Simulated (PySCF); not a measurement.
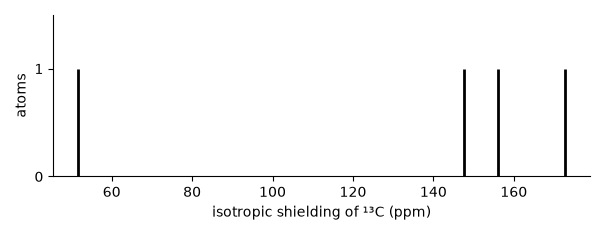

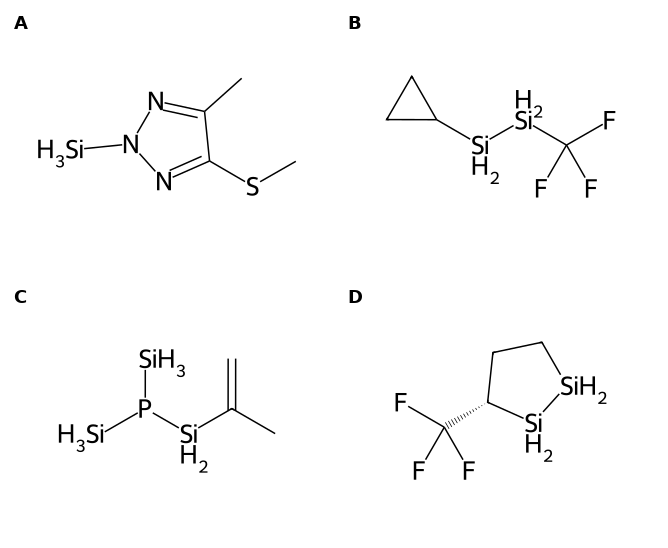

The sticks are computed shieldings of one of the molecules, for one fixed geometry (PBE0-D3(BJ)/def2-SVP) with near-equal lines merged to their mean. Low shielding means a high chemical shift. Method: GIAO B97-2/pcSseg-1 NMR shielding, non-relativistic, gas phase (PySCF 2.14.0).

> Match the spectrum to a structure.

D, `FC(F)(F)[C@@H]1CC[SiH2][SiH2]1`. Its 4 C atoms give lines at 51.5, 147.6, 156.1, 172.8 ppm.

Time and hardware: 4 timed runs behind this (B97-2/pcSseg-1 NMR shielding) took 26 to 39 s of wall time each, on one thread of various Arm Neoverse and Intel Xeon processors. Shared hosts.
